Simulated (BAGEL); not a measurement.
# HF/STO-3G (density fitting with cc-pvqz-jkfit) run of C6H5F (fluorobenzene)

What is the vertical ionisation energy of C6H5F (fluorobenzene) at HF/STO-3G (density fitting with cc-pvqz-jkfit)? 

The calculation is run with BAGEL 1.2.2.

2 further runs of the same task are left out: 2 set aside as unsound or not needed.

**1. The system as given**

The species is C6H5F (12 atoms), meant as a singlet with charge 0. As SMILES, `Fc1ccccc1`. Geometry: relaxed at PBE0-D4/def2-TZVP.

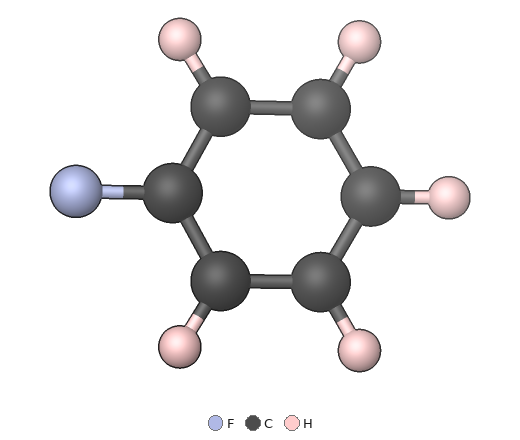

The structure, seen from a chosen angle (fluorine light blue, carbon dark grey, hydrogen pink).

**2. A single-point energy at HF/STO-3G (density fitting with cc-pvqz-jkfit)**

Contents of hf.json:

```json
{ "bagel" : [

{
  "title" : "molecule",
  "basis" : "sto-3g",
  "df_basis" : "cc-pvqz-jkfit",
  "angstrom" : true,
  "geometry" : [
    { "atom" : "F", "xyz" : [       0.373400,      -2.651880,      -0.049000 ] },
    { "atom" : "C", "xyz" : [       0.186660,      -1.325620,      -0.024490 ] },
    { "atom" : "C", "xyz" : [      -0.745470,      -0.799820,       0.848530 ] },
    { "atom" : "C", "xyz" : [      -0.932320,       0.574350,       0.867240 ] },
    { "atom" : "C", "xyz" : [      -0.196600,       1.396240,       0.025800 ] },
    { "atom" : "C", "xyz" : [       0.733120,       0.840420,      -0.841100 ] },
    { "atom" : "C", "xyz" : [       0.932970,      -0.531670,      -0.873120 ] },
    { "atom" : "H", "xyz" : [      -1.307140,      -1.462390,       1.495210 ] },
    { "atom" : "H", "xyz" : [      -1.659890,       1.003340,       1.546360 ] },
    { "atom" : "H", "xyz" : [      -0.347620,       2.468730,       0.045610 ] },
    { "atom" : "H", "xyz" : [       1.310500,       1.477900,      -1.500520 ] },
    { "atom" : "H", "xyz" : [       1.652380,      -0.989580,      -1.540520 ] }
  ]
},

{ "title" : "hf" },

{ "title" : "print", "file" : "orbitals.molden", "orbitals" : true }

]}
```

The run is started by

```sh
BAGEL_NUM_THREADS=1 BAGEL hf.json > hf.out
```

Output:

```text
* using 1 threads per process

  ===============================================================
  ===============================================================

  *** Geometry ***

  { "atom" : "F", "xyz" : [      0.705624,     -5.011327,     -0.092597 ] },
  { "atom" : "C", "xyz" : [      0.352736,     -2.505059,     -0.046279 ] },
  { "atom" : "C", "xyz" : [     -1.408734,     -1.511441,      1.603489 ] },
  { "atom" : "C", "xyz" : [     -1.761829,      1.085364,      1.638846 ] },
  { "atom" : "C", "xyz" : [     -0.371520,      2.638511,      0.048755 ] },
  { "atom" : "C", "xyz" : [      1.385396,      1.588164,     -1.589449 ] },
  { "atom" : "C", "xyz" : [      1.763058,     -1.004711,     -1.649958 ] },
  { "atom" : "H", "xyz" : [     -2.470137,     -2.763517,      2.825537 ] },
  { "atom" : "H", "xyz" : [     -3.136737,      1.896038,      2.922197 ] },
  { "atom" : "H", "xyz" : [     -0.656907,      4.665224,      0.086190 ] },
  { "atom" : "H", "xyz" : [      2.476486,      2.792826,     -2.835572 ] },
  { "atom" : "H", "xyz" : [      3.122546,     -1.870035,     -2.911161 ] },

  Number of auxiliary basis functions:      997

  Since a DF basis is specified, we compute 2- and 3-index integrals:
    o Being stored without compression. Storage requirement is 0.013 GB

  Number of basis functions:       40
  Number of electrons      :       50

    * METHOD: MOLECULE                             1.17

  *** RHF ***

  === Nuclear Repulsion ===
   270.6516184304

      * DIIS with orbital gradients will be used.

  === RHF iteration (sto-3g) ===
      0       -325.27127407          0.01110659           0.10
      1       -325.34340217          0.00341299           0.10
      2       -325.34946875          0.00099115           0.10
      3       -325.35019525          0.00026741           0.10
      4       -325.35024221          0.00007806           0.09
      5       -325.35024848          0.00001833           0.09
      6       -325.35024875          0.00000559           0.09
      7       -325.35024878          0.00000221           0.09
      8       -325.35024879          0.00000079           0.09
      9       -325.35024879          0.00000024           0.09
     10       -325.35024879          0.00000008           0.09
     11       -325.35024879          0.00000003           0.09
     12       -325.35024879          0.00000001           0.09
    * SCF iteration converged.

    * Permanent dipole moment:
           (    0.053219,    -0.377921,    -0.006976) a.u.

    * METHOD: HF                                   1.43

    * METHOD: PRINT                                0.01

  ===============================================================
```

Wall time 2.7 s (1 thread of Arm Neoverse V1, shared host); peak memory 0.12 GiB.

**3. The doublet cation, same level**

Contents of input.json:

```json
{ "bagel": [

{
  "title": "molecule",
  "basis": "sto-3g",
  "df_basis": "cc-pvqz-jkfit",
  "angstrom": "true",
  "geometry": [
    { "atom": "F", "xyz": [    0.373400,   -2.651880,   -0.049000 ] },
    { "atom": "C", "xyz": [    0.186660,   -1.325620,   -0.024490 ] },
    { "atom": "C", "xyz": [   -0.745470,   -0.799820,    0.848530 ] },
    { "atom": "C", "xyz": [   -0.932320,    0.574350,    0.867240 ] },
    { "atom": "C", "xyz": [   -0.196600,    1.396240,    0.025800 ] },
    { "atom": "C", "xyz": [    0.733120,    0.840420,   -0.841100 ] },
    { "atom": "C", "xyz": [    0.932970,   -0.531670,   -0.873120 ] },
    { "atom": "H", "xyz": [   -1.307140,   -1.462390,    1.495210 ] },
    { "atom": "H", "xyz": [   -1.659890,    1.003340,    1.546360 ] },
    { "atom": "H", "xyz": [   -0.347620,    2.468730,    0.045610 ] },
    { "atom": "H", "xyz": [    1.310500,    1.477900,   -1.500520 ] },
    { "atom": "H", "xyz": [    1.652380,   -0.989580,   -1.540520 ] }
  ]
},
{
  "title": "uhf",
  "charge": 1,
  "nopen": 1
},
{
  "title": "print",
  "file": "orbitals.molden",
  "orbitals": "true"
}

]}
```

The run is started by

```sh
BAGEL_NUM_THREADS=1 BAGEL input.json > input.out
```

Output:

```text
* using 1 threads per process

  ===============================================================
  ===============================================================

  *** Geometry ***

  { "atom" : "F", "xyz" : [      0.705624,     -5.011327,     -0.092597 ] },
  { "atom" : "C", "xyz" : [      0.352736,     -2.505059,     -0.046279 ] },
  { "atom" : "C", "xyz" : [     -1.408734,     -1.511441,      1.603489 ] },
  { "atom" : "C", "xyz" : [     -1.761829,      1.085364,      1.638846 ] },
  { "atom" : "C", "xyz" : [     -0.371520,      2.638511,      0.048755 ] },
  { "atom" : "C", "xyz" : [      1.385396,      1.588164,     -1.589449 ] },
  { "atom" : "C", "xyz" : [      1.763058,     -1.004711,     -1.649958 ] },
  { "atom" : "H", "xyz" : [     -2.470137,     -2.763517,      2.825537 ] },
  { "atom" : "H", "xyz" : [     -3.136737,      1.896038,      2.922197 ] },
  { "atom" : "H", "xyz" : [     -0.656907,      4.665224,      0.086190 ] },
  { "atom" : "H", "xyz" : [      2.476486,      2.792826,     -2.835572 ] },
  { "atom" : "H", "xyz" : [      3.122546,     -1.870035,     -2.911161 ] },

  Number of auxiliary basis functions:      997

  Since a DF basis is specified, we compute 2- and 3-index integrals:
    o Being stored without compression. Storage requirement is 0.013 GB

  Number of basis functions:       40
  Number of electrons      :       50

    * METHOD: MOLECULE                             1.21

  *** Open-shell HF ***

  === Nuclear Repulsion ===
   270.6516184304

      * DIIS with orbital gradients will be used.

  === UHF iteration (sto-3g) ===
      0       -324.96900151          0.02970290           0.19
      1       -325.09017792          0.01173107           0.20
      2       -325.10657735          0.00485439           0.21
      3       -325.11007634          0.00093001           0.19
      4       -325.11119580          0.00051905           0.19
      5       -325.11193246          0.00036489           0.19
      6       -325.11266516          0.00033888           0.19
      7       -325.11304992          0.00033369           0.19
      8       -325.11418088          0.00030637           0.19
      9       -325.11590549          0.00024709           0.19
     10       -325.11725339          0.00015776           0.20
     11       -325.11774066          0.00008943           0.20
     12       -325.11784616          0.00003699           0.19
     13       -325.11784674          0.00001911           0.19
     14       -325.11784889          0.00001236           0.19
     15       -325.11784882          0.00000770           0.19
     16       -325.11784919          0.00000568           0.19
     17       -325.11784934          0.00000382           0.19
     18       -325.11784935          0.00000193           0.19
     19       -325.11784937          0.00000058           0.20
     20       -325.11784937          0.00000023           0.20
     21       -325.11784937          0.00000011           0.20
     22       -325.11784937          0.00000004           0.18
     23       -325.11784937          0.00000003           0.20
     24       -325.11784937          0.00000002           0.20
     25       -325.11784937          0.00000002           0.20
     26       -325.11784937          0.00000001           0.20
     27       -325.11784937          0.00000001           0.20
    * SCF iteration converged.

    * S^2 (UHF) is 1.1364

    * Permanent dipole moment:
           (    0.045005,    -0.319525,    -0.005904) a.u.

    * METHOD: UHF                                  5.65

    * METHOD: PRINT                                0.01

  ===============================================================
```

Run time: 7.2 s. Hardware: 1 thread of Arm Neoverse V1, shared host; peak memory 0.12 GiB.

**4. Summary of results**

Level: HF/STO-3G (density fitting with cc-pvqz-jkfit).

| quantity | value |
| --- | --- |
| singlet C6H5F: total energy | -325.35025 Eh |
| singlet C6H5F: dipole moment | 0.97 D |
| singlet C6H5F: HOMO energy | -7.36 eV |
| singlet C6H5F: LUMO energy | 7.03 eV |
| singlet C6H5F: HOMO–LUMO gap | 14.39 eV |
| doublet cation: total energy | -325.11785 Eh |
| doublet cation: ⟨S²⟩ | 1.136 |
| vertical ionisation energy (to the doublet cation) | 6.324 eV |

What this shows: The vertical ionisation energy comes to 6.32 eV (610 kJ/mol). The negative HOMO energy of the first species, 7.36 eV, lies 1.03 eV above that difference. In a minimal basis such a difference can be off by several eV, whatever the method. ⟨S²⟩ (doublet cation) is 1.14 where a pure doublet has 0.75: the reference is spin-contaminated.
